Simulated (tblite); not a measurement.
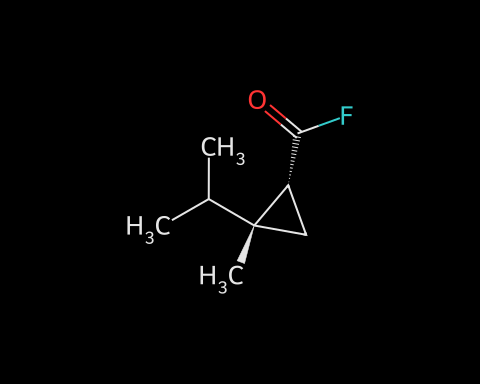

Figure made from data computed with tblite.

**Write the SMILES.**

CC(C)[C@@]1(C)C[C@H]1C(=O)F

**What is the molecular formula?**

C8H13FO.

**An optimisation with GFN2-xTB gave a structure of which point group?**

C1.
